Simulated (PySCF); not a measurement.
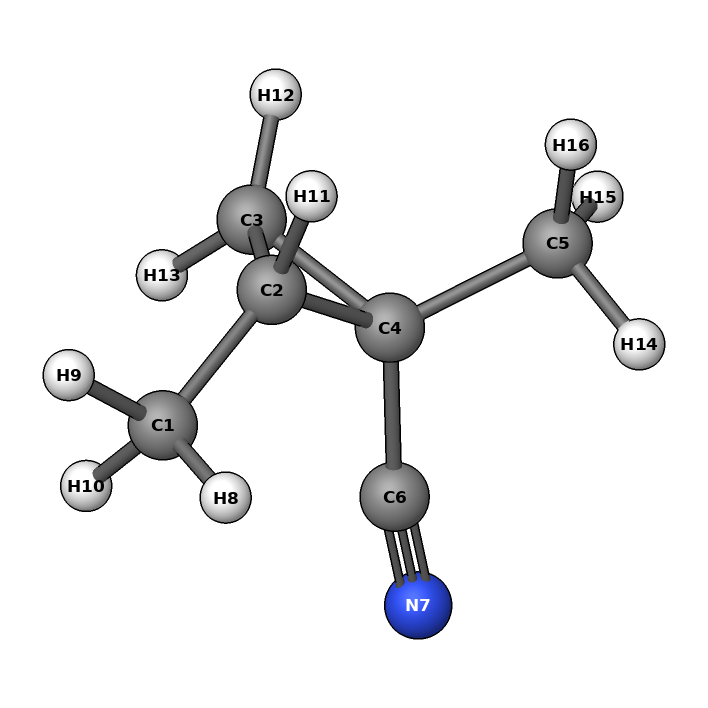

The questions are on isotropic NMR shieldings of the C atoms. Geometry: a frame of a GFN2-xTB molecular-dynamics simulation, not a minimum. Properties computed with GIAO PBE0/pcSseg-1 NMR shielding, non-relativistic, gas phase (PySCF 2.14.0).

Which C atom is the most shielded (lowest chemical shift)?

Answer. C3 (167.8 ppm).

Which C atom is the least shielded (highest chemical shift)?

Answer. C6 (61.2 ppm).

How wide is the range of C shifts?

Answer. 106.6 ppm.

Give the isotropic NMR shieldings of the C atoms atom by atom.

```csv
atom,σ (ppm)
C1,164.3
C2,159.2
C3,167.8
C4,163.9
C5,159.8
C6,61.2
```

Run time: the PBE0/pcSseg-1 NMR shielding run behind this (16 atoms in its input) took 56 s on one thread (processor not recorded).
